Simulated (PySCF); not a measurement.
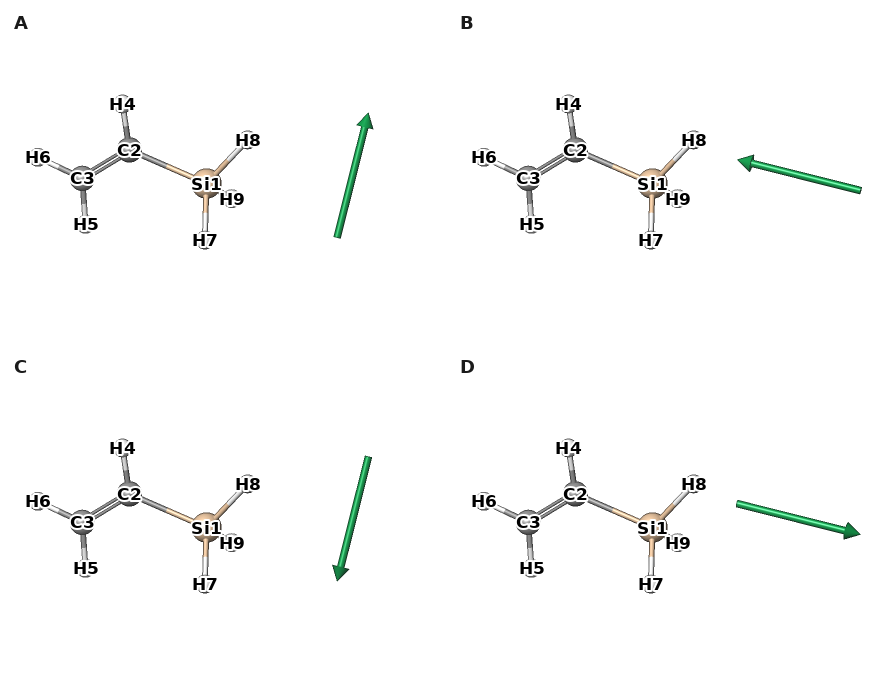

The same molecule four times, each with an arrow. The computed structure is the end point of a PBE0-D3(BJ)/def2-SVP optimisation. No frequency run is at hand to confirm it as a minimum. Method: B3LYP/pcJ-1, gas phase (PySCF 2.14.0).

Question: Which arrow points along the dipole moment, from the negative to the positive end?

Answer: B. The dipole moment is 0.73 D; it points from the side of H8 to the side of H6 (the outermost atoms at the two ends).

Cost: the B3LYP/pcJ-1 indirect spin-spin coupling run behind this (9 atoms in its input) took 13 s of wall time on one thread (processor not recorded).
